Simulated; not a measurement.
## Single-point calculation of CmSe$_{2}$

- system: CmSe$_{2}$ (6 atoms in the cell)
- method: DFT, PBE, plane waves, PAW

The structure was built on a prototype by a generator; it need not be a known phase. Figures and captions count atoms from 1; the log counts them from 0 in places.

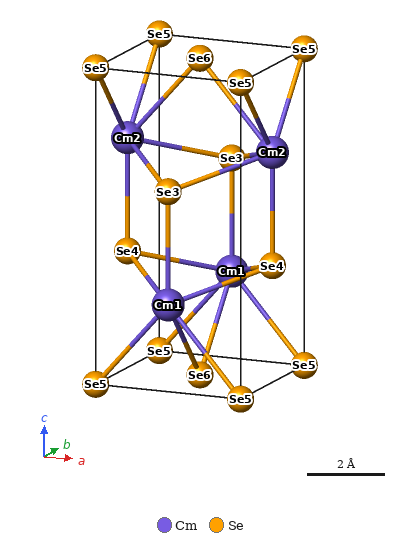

Figure 1. The input geometry (ball-and-stick view of the cell of the calculation, seen slightly off an axis; atoms are numbered from 1 in the order of the input). An atom can appear more than once, as a periodic image.

Input file:
```yaml
crystal:
  lattice:
    - [4.1216683502, 0.0, 0.0]
    - [0.0, 4.1216683502, 0.0]
    - [0.0, 0.0, 8.4792006345]
  atoms:
    - { symbol: Cm, position: [0.5, 0.0, 0.2741056256], spin: 6.0 }
    - { symbol: Cm, position: [0.0, 0.5, 0.7258943744], spin: 6.0 }
    - { symbol: Se, position: [0.5, 0.0, 0.6318279411] }
    - { symbol: Se, position: [0.0, 0.5, 0.3681720589] }
    - { symbol: Se, position: [0.0, 0.0, 0.0] }
    - { symbol: Se, position: [0.5, 0.5, 0.0] }
basis:
  ecutwfc: "30 meV"
  ecutrho_ratio: 4
kpoints:
  mp_grid: { grid: [8, 8, 4] }
hamiltonian:
  xc: pbe
scf:
  occupations: { method: gaussian, width: 0.05 }
  max_iter: 60
output:
  forces: true
  stress: true
magnetization:
  spin_polarized: true
```

Machine: 4 threads of Arm Neoverse V1, 24 GiB of memory available, shared host.

Run as:
```bash
dft run input.yaml --threads 4 --pin off --max-ram 8192MiB --backend cpu --events-out ev --progress --plain --runs-dir out
```

The program's output:
```
Error: inconsistent input (basis.ecutwfc, kpoints): the smallest per-k basis holds n_pw = 0 plane waves (k-point 1, counted from 0 among those solved) but the deck needs at least 56 band(s) per channel, and no run solves more bands than the smallest per-k basis has plane waves; raise basis.ecutwfc until the smallest per-k basis, which caps the automatic band count, holds at least 56 plane waves
```

What the run reported:

```json
{"quantity": "outcome", "value": "refused by the program"}
{"quantity": "space group (tolerance 0.01 Å)", "value": "P4/nmm (129)"}
```

What went wrong:

The input was spoiled on purpose: a cutoff in the wrong unit (`basis.ecutwfc`). The program refused the input: “inconsistent input (basis.ecutwfc, kpoints): the smallest per-k basis holds n_pw = 0 plane waves (k-point 1, counted from 0 among those solved) but the deck needs at least 56 band(s) per channel, and no run solves more bands than the smallest per-k basis has plane waves …”

The run behind this (6 atoms in its input) lasted 0.06 s of wall time on 4 threads of Arm Neoverse V1. The machine was shared, and the program was a development build.
